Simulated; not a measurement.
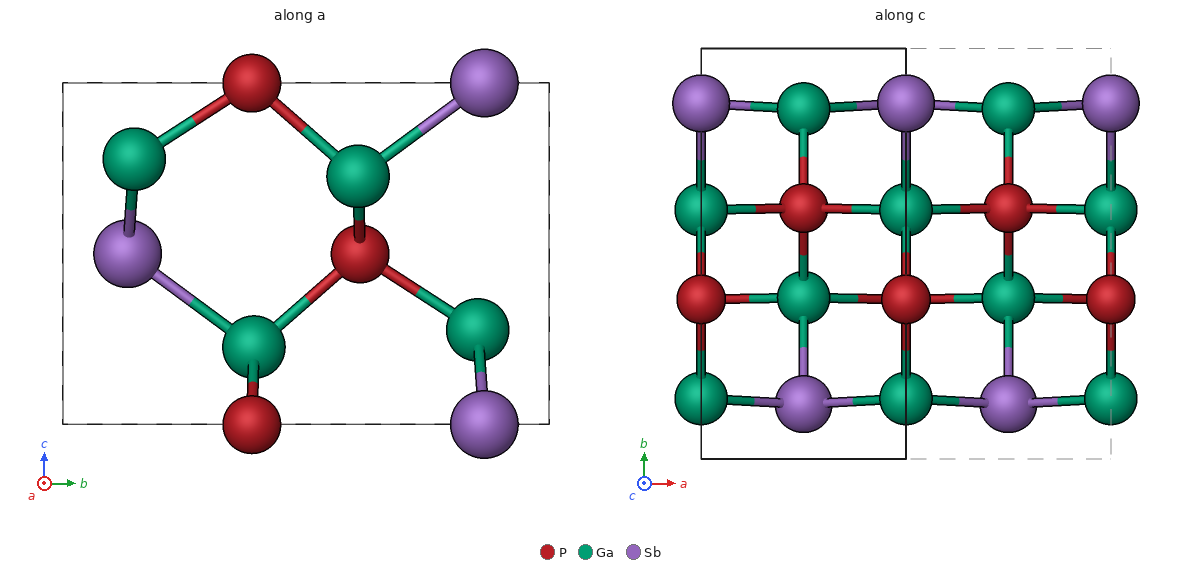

The structure above is drawn in ball-and-stick style and viewed along the a axis and along the c axis. The solid frame is a single conventional unit cell within a 2×1×1 block.

Ga₂SbP, space group Pmn2_1 (No. 31), a = 4.10 Å, b = 8.21 Å, c = 5.76 Å, α = 90.00°, β = 90.00°, γ = 90.00°.

The numbers come from an electronic-structure code, DFT, r2SCAN, plane waves, PAW, using a 500 eV plane-wave basis, k-point mesh 6×4×4, no spin polarisation.

Question: Metal or not?

Answer: A semiconductor at this level, with a gap of 0.65 eV, indirect; the smallest direct gap is 0.69 eV.

Starting structure: a structure type filled with these elements by a generator (whether the compound takes this form wasn't checked). Earlier steps of the study may have refined or changed the cell and positions. A calculation with the program used it as input.

Time and hardware: the run behind this (8 atoms in its input) took 4.2 min of wall time on one NVIDIA H100 GPU, with 2 threads of AMD EPYC 7R13 (Zen 3). The host was shared with other jobs. The program was a development build.
